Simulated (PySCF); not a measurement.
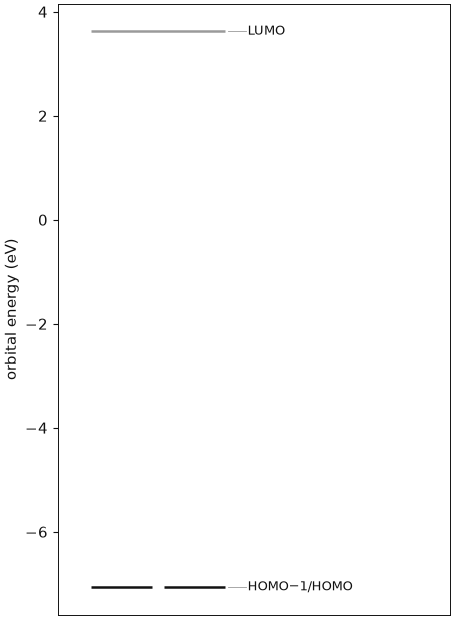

CF₃O⁻ (trifluoromethoxide anion), SMILES [O-]C(F)(F)F. Kohn-Sham orbital energies near the frontier, CAM-B3LYP/def2-SVPD (IEF-PCM cyclohexane) with PySCF 2.14.0, at a PBE0-D3(BJ)/def2-SVP geometry (no frequency check); empty levels in grey, levels within 0.03 eV side by side.

Where do the frontier orbitals lie?

HOMO at −7.06 eV, LUMO at 3.62 eV, 10.68 eV apart.

Is the HOMO or the LUMO degenerate, or nearly so?

The HOMO is one of 2 levels that coincide within 0.005 eV and the LUMO stands alone.

List the levels.

| orbital | energy (eV) |
| --- | --- |
| LUMO | 3.62 |
| HOMO | −7.06 |
| HOMO−1 | −7.06 |

Caveats: empty levels above zero depend strongly on the basis.

Time and hardware: the TDDFT CAM-B3LYP/def2-SVPD run behind this (5 atoms in its input) took 7.4 s on one thread of Intel Xeon Platinum 8259CL, with a peak memory of 0.5 GiB. The host was shared with other jobs, which can slow a run.
